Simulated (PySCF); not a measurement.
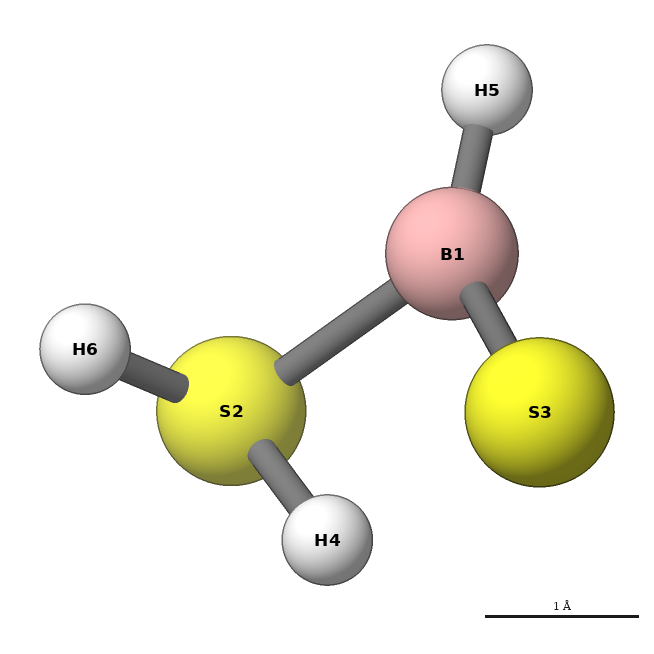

Simulated data, not a measurement (program: PySCF).

The view is orthographic, and the bar gives the scale. Geometry: start.

Give an XYZ file in the frame of the picture: x to the right, y up, z towards the viewer, origin at the mean of the atomic positions.

```xyz
6
BH3S2
B    0.64   0.58   0.00
S   -0.80  -0.45  -0.92
S    1.22  -0.46   1.21
H   -0.17  -1.29   0.19
H    0.87   1.66  -0.38
H   -1.76  -0.04  -0.09
```

The PBE0-D4/def2-SVP run behind this (6 atoms in its input) needed 22 s of wall time on 4 threads of Arm Neoverse V2. The host was shared with other jobs, which can slow a run.
